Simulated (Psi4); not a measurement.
## Run report: BH$_{2}$Cl, energy and gradient calculation

The run: energy and gradient calculation of BH$_{2}$Cl, SMILES [H]B([H])Cl. Method and program: LCCD/6-31+G**, RHF (Psi4 1.11).

The geometry comes from this level: GFN2-xTB.

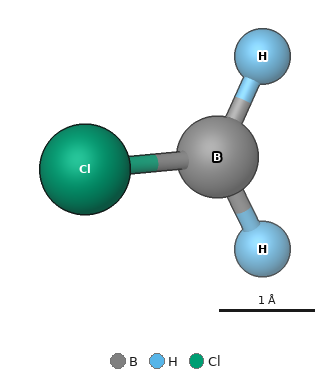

Figure 1. The input geometry (ball-and-stick view, seen at a tilt).

What the run reported:

```json
{"quantity": "outcome", "value": "refused by the program"}
{"quantity": "hardware", "value": "1 thread of Intel Xeon @ 2.90GHz (Ice Lake), 64 GiB of memory available, shared host"}
```

Settings chosen away from the usual ones: num_frozen_uocc set to 1; ints_tolerance set to 1e-08. The program refused the input: “RuntimeError: Frozen virtual not implemented in OCC module standard methods”

The input (bclh2.py):
```python
import psi4

psi4.set_memory(1600000000)
psi4.set_num_threads(1)
psi4.core.set_output_file('output.dat', False)

mol = psi4.geometry("""
B      0.069310     0.114420    -0.000410
H      1.240090     0.070720     0.015540
H     -0.512130     1.131590    -0.018950
Cl    -0.797280    -1.316740     0.003830
""")

psi4.set_options(dict(basis='6-31+G**', reference='rhf', cc_type='conv', scf_type='pk', num_frozen_uocc=1, ints_tolerance=1e-08))

e_tot = psi4.gradient('lccd')
print('gradient / Eh bohr^-1')
print(e_tot.np.round(6))
```

Run as:
```bash
python bclh2.py
```

What the program printed:
```
gradient() will perform analytic gradient computation.

   => Loading Basis Set <=

    Name: 6-31+G**
    Role: ORBITAL
    Keyword: BASIS

         ---------------------------------------------------------
                                   SCF
                              RHF Reference
                        1 Threads,   1525 MiB Core
         ---------------------------------------------------------

  ==> Geometry <==

    Molecular point group: c1
    Full point group: C1

    Geometry (in Angstrom), charge = 0, multiplicity = 1:

       Center              X                  Y                   Z               Mass
    ------------   -----------------  -----------------  -----------------  -----------------
         B            0.619032071289     1.022318038640    -0.003034926260    11.009305360000
         H            1.789812071289     0.978618038640     0.012915073740     1.007825032230
         H            0.037592071289     2.039488038640    -0.021574926260     1.007825032230
         CL          -0.247557928711    -0.408841961360     0.001205073740    34.968852682000

  Running in c1 symmetry.

  Rotational constants: A =      7.97098  B =      0.56218  C =      0.52514 [cm^-1]
  Rotational constants: A = 238963.97126  B =  16853.70682  C =  15743.35578 [MHz]
  Nuclear repulsion =   38.958045577157094

  Charge       = 0
  Multiplicity = 1
  Electrons    = 24
  Nalpha       = 12
  Nbeta        = 12

  ==> Algorithm <==

  SCF Algorithm Type is PK.
  DIIS enabled.
  MOM disabled.
  Fractional occupation disabled.
  Guess Type is SAD.
  Energy threshold   = 1.00e-10
  Density threshold  = 1.00e-10
  Integral threshold = 1.00e-08

  ==> Primary Basis <==

  Basis Set: 6-31+G**
    Blend: 6-31+G**
    Number of shells: 24
    Number of basis functions: 52
    Number of Cartesian functions: 52
    Spherical Harmonics?: false
    Max angular momentum: 2

  ==> Integral Setup <==

  Using in-core PK algorithm.
   Calculation information:
      Number of atoms:                   4
      Number of AO shells:              24
      Number of primitives:             56
      Number of atomic orbitals:        52
      Number of basis functions:        52

      Integral cutoff                 1.00e-08
      Number of threads:                 1

  Performing in-core PK
  Using 1900262 doubles for integral storage.
  We computed 43699 shell quartets total.
  Whereas there are 45150 unique shell quartets.

  ==> DiskJK: Disk-Based J/K Matrices <==

    J tasked:                  Yes
    K tasked:                  Yes
    wK tasked:                  No
    Memory [MiB]:             1144
    Schwarz Cutoff:          1E-08

  Minimum eigenvalue in the overlap matrix is 5.2539817020E-03.
  Reciprocal condition number of the overlap matrix is 7.8714910392E-04.
    Using symmetric orthogonalization.

  ==> Pre-Iterations <==

  SCF Guess: Superposition of Atomic Densities via on-the-fly atomic UHF (no occupation information).

   -------------------------
    Irrep   Nso     Nmo
   -------------------------
     A         52      52
   -------------------------
    Total      52      52
   -------------------------

  ==> Iterations <==

                        Total Energy        Delta E     RMS |[F,P]|

   @RHF iter SAD:  -484.85918809118243   -4.84859e+02   0.00000e+00
   @RHF iter   1:  -485.34094203401122   -4.81754e-01   1.95004e-03 DIIS/ADIIS
   @RHF iter   2:  -485.34953333625270   -8.59130e-03   5.21023e-04 DIIS/ADIIS
   @RHF iter   3:  -485.35044738854413   -9.14052e-04   1.87017e-04 DIIS/ADIIS
   @RHF iter   4:  -485.35059445044476   -1.47062e-04   5.00894e-05 DIIS
   @RHF iter   5:  -485.35060894554408   -1.44951e-05   1.22848e-05 DIIS
   @RHF iter   6:  -485.35060967425898   -7.28715e-07   2.65839e-06 DIIS
   @RHF iter   7:  -485.35060969876542   -2.45064e-08   8.47844e-07 DIIS
   @RHF iter   8:  -485.35060970077126   -2.00583e-09   1.07392e-07 DIIS
   @RHF iter   9:  -485.35060970082117   -4.99085e-11   1.85152e-08 DIIS
   @RHF iter  10:  -485.35060970082213   -9.66338e-13   2.45066e-09 DIIS
   @RHF iter  11:  -485.35060970082270   -5.68434e-13   4.51124e-10 DIIS
   @RHF iter  12:  -485.35060970082270    0.00000e+00   6.20445e-11 DIIS
  Energy and wave function converged.

  ==> Post-Iterations <==

    Orbital Energies [Eh]
    ---------------------

    Doubly Occupied:

       1A   -104.831920     2A    -10.568823     3A     -8.037719
       4A     -8.035693     5A     -8.034838     6A     -7.654432
       7A     -1.135564     8A     -0.712229     9A     -0.574657
      10A     -0.554399    11A     -0.496752    12A     -0.437254

    Virtual:

      13A      0.047672    14A      0.059880    15A      0.077831
      16A      0.086211    17A      0.129427    18A      0.147410
      19A      0.171210    20A      0.174407    21A      0.228588
      22A      0.312286    23A      0.318968    24A      0.354202
      25A      0.599579    26A      0.646582    27A      0.705247
      28A      0.790087    29A      0.823749    30A      0.825127
      31A      0.894298    32A      0.905546    33A      1.027838
      34A      1.087428    35A      1.116122    36A      1.125638
      37A      1.149474    38A      1.333530    39A      1.395979
      40A      1.451313    41A      1.728715    42A      1.887251
      43A      1.995705    44A      2.123831    45A      2.578701
      46A      2.617943    47A      2.707674    48A      2.909025
      49A      3.471075    50A      3.575195    51A      3.857175
      52A      4.784027

    Final Occupation by Irrep:
              A
    DOCC [    12 ]
    NA   [    12 ]
    NB   [    12 ]

  @RHF Final Energy:  -485.35060970082270

   => Energetics <=

    Nuclear Repulsion Energy =             38.9580455771570939
    One-Electron Energy =                -746.4687471421841565
    Two-Electron Energy =                 222.1600918642043041
    Total Energy =                       -485.3506097008227016

Computation Completed

Properties will be evaluated at   0.000000,   0.000000,   0.000000 [a0]

Properties computed using the SCF density matrix

 Multipole Moments:

 ------------------------------------------------------------------------------------
     Multipole            Electronic (a.u.)      Nuclear  (a.u.)        Total (a.u.)
 ------------------------------------------------------------------------------------

 L = 1.  Multiply by 2.5417464519 to convert [e a0] to [Debye]
 Dipole X            :         -1.1814235            1.3494151            0.1679916
 Dipole Y            :         -1.9513554            2.2287107            0.2773553
 Dipole Z            :          0.0054219           -0.0063272           -0.0009053
 Magnitude           :                                                    0.3242653

 ------------------------------------------------------------------------------------

	total time  =          0 seconds =       0.00 minutes
 MINTS: Wrapper to libmints.

   Calculation information:
      Number of threads:                 1
      Number of atoms:                   4
      Number of AO shells:              24
      Number of SO shells:              24
      Number of primitives:             56
      Number of atomic orbitals:        52
      Number of basis functions:        52

      Number of irreps:                  1
      Integral cutoff                 1.00e-08
      Number of functions per irrep: [  52 ]

 OEINTS: Overlap, kinetic, potential, dipole, and quadrupole integrals
         stored in file 35.

      Computing two-electron integrals...done
      Computed 837766 non-zero two-electron integrals.
        Stored in file 33.

  Module OCC Options:
  ----------------------------------------------------------------------------
  ACTIVE                        => (empty)
  BASIS_RELATIVISTIC            => (empty)
  BENCH                         => (empty)
  CACHELEVEL                    => (empty)
  CCL_ENERGY                    => (empty)
  CC_MAXITER                    => (empty)
  CC_TYPE                       => CONV            !
  CEPA_OS_SCALE                 => (empty)
  CEPA_SOS_SCALE                => (empty)
  CEPA_SS_SCALE                 => (empty)
  CEPA_TYPE                     => (empty)
  CI_TYPE                       => (empty)
  CUBEPROP_BASIS_FUNCTIONS      => (empty)
  CUBEPROP_FILEPATH             => (empty)
  CUBEPROP_ISOCONTOUR_THRESHOLD => (empty)
  CUBEPROP_ORBITALS             => (empty)
  CUBEPROP_TASKS                => (empty)
  CUBIC_BASIS_TOLERANCE         => (empty)
  CUBIC_BLOCK_MAX_POINTS        => (empty)
  CUBIC_GRID_OVERAGE            => (empty)
  CUBIC_GRID_SPACING            => (empty)
  CUTOFF                        => (empty)
  DDX                           => (empty)
  DEBUG                         => (empty)
  DERTYPE                       => FIRST           !
  DF_BASIS_CC                   => (empty)
  DIE_IF_NOT_CONVERGED          => (empty)
  DIIS_MAX_VECS                 => (empty)
  DIIS_MIN_VECS                 => (empty)
  DKH_ORDER                     => (empty)
  DOCC                          => (empty)
  DO_DIIS                       => (empty)
  DO_LEVEL_SHIFT                => (empty)
  DO_SCS                        => (empty)
  DO_SOS                        => (empty)
  E3_SCALE                      => (empty)
  EA_POLES                      => (empty)
  EKT_EA                        => (empty)
  EKT_IP                        => (empty)
  EP_EA_POLES                   => (empty)
  EP_IP_POLES                   => (empty)
  EP_MAXITER                    => (empty)
  EXTERNAL_POTENTIAL_SYMMETRY   => (empty)
  E_CONVERGENCE                 => 1e-08           !
  FREEZE_CORE                   => (empty)
  FREEZE_CORE_POLICY            => (empty)
  FROZEN_DOCC                   => (empty)
  FROZEN_UOCC                   => (empty)
  INTEGRAL_PACKAGE              => (empty)
  IP_POLES                      => (empty)
  LEVEL_SHIFT                   => (empty)
  LITERAL_CFOUR                 => (empty)
  LS_THC_BASIS_TOLERANCE        => (empty)
  LS_THC_DF                     => (empty)
  LS_THC_PRUNING_SCHEME         => (empty)
  LS_THC_RADIAL_POINTS          => (empty)
  LS_THC_SPHERICAL_POINTS       => (empty)
  LS_THC_S_EPSILON              => (empty)
  LS_THC_WEIGHTS_TOLERANCE      => (empty)
  MAT_NUM_COLUMN_PRINT          => (empty)
  MAX_MOGRAD_CONVERGENCE        => (empty)
  MAX_RADIAL_MOMENT             => (empty)
  MBIS_D_CONVERGENCE            => (empty)
  MBIS_MAXITER                  => (empty)
  MBIS_PRUNING_SCHEME           => (empty)
  MBIS_RADIAL_POINTS            => (empty)
  MBIS_SPHERICAL_POINTS         => (empty)
  MOGRAD_DAMPING                => (empty)
  MOLDEN_WITH_VIRTUAL           => (empty)
  MO_MAXITER                    => (empty)
  MO_READ                       => (empty)
  MO_STEP_MAX                   => (empty)
  MO_WRITE                      => (empty)
  MP2_OS_SCALE                  => (empty)
  MP2_SOS_SCALE                 => (empty)
  MP2_SOS_SCALE2                => (empty)
  MP2_SS_SCALE                  => (empty)
  MP2_TYPE                      => (empty)
  MP_TYPE                       => (empty)
  NAT_ORBS                      => (empty)
  NUM_FROZEN_DOCC               => (empty)
  NUM_FROZEN_UOCC               => 1               !
  NUM_GPUS                      => (empty)
  OCC_ORBS_PRINT                => (empty)
  OEPROP                        => (empty)
  OPT_METHOD                    => (empty)
  ORBITAL_OPTIMIZER_PACKAGE     => (empty)
  ORB_OPT                       => FALSE           !
  ORB_RESP_SOLVER               => (empty)
  ORTH_TYPE                     => (empty)
  OS_SCALE                      => (empty)
  PARENT_SYMMETRY               => (empty)
  PCG_BETA_TYPE                 => (empty)
  PCG_CONVERGENCE               => (empty)
  PCG_MAXITER                   => (empty)
  PCM                           => (empty)
  PE                            => (empty)
  PRINT                         => (empty)
  PRINT_NOONS                   => (empty)
  PROPERTIES                    => (empty)
  PROPERTIES_ORIGIN             => (empty)
  PUREAM                        => (empty)
  QC_MODULE                     => (empty)
  RAS1                          => (empty)
  RAS2                          => (empty)
  RAS3                          => (empty)
  RAS4                          => (empty)
  RELATIVISTIC                  => (empty)
  RELAXED                       => (empty)
  REMP_A                        => (empty)
  RESTRICTED_DOCC               => (empty)
  RESTRICTED_UOCC               => (empty)
  RMS_MOGRAD_CONVERGENCE        => (empty)
  R_CONVERGENCE                 => (empty)
  SCF_TYPE                      => PK              !
  SCREENING                     => (empty)
  SCS_TYPE                      => (empty)
  SOCC                          => (empty)
  SOS_TYPE                      => (empty)
  SPIN_SCALE_TYPE               => NONE            !
  SS_SCALE                      => (empty)
  SYMMETRIZE                    => (empty)
  TPDM_ABCD_TYPE                => (empty)
  WFN                           => (empty)
  WFN_TYPE                      => OCEPA           !
  WRITER_FILE_LABEL             => (empty)
  ZORA_BASIS_TOLERANCE          => (empty)
  ZORA_NR_DEBUG                 => (empty)
  ZORA_PRUNING_SCHEME           => (empty)
  ZORA_RADIAL_POINTS            => (empty)
  ZORA_SPHERICAL_POINTS         => (empty)

 ==============================================================================
 ==============================================================================
 ==============================================================================

                             LCCD [CEPA(0)]

 ==============================================================================
 ==============================================================================
 ==============================================================================

	MO spaces per irreps...

	IRREP   FC    OCC   VIR  FV
	==============================
	   A     0    12    39    1
	==============================
```

Standard output:
```
Traceback (most recent call last):
  [frames left out]
RuntimeError: Frozen virtual not implemented in OCC module standard methods
```

Time and hardware: the Psi4 run behind this (4 atoms in its input) lasted 1.8 s of wall time on one thread of Intel Xeon Platinum 8375C (Ice Lake). The machine was shared with other jobs.
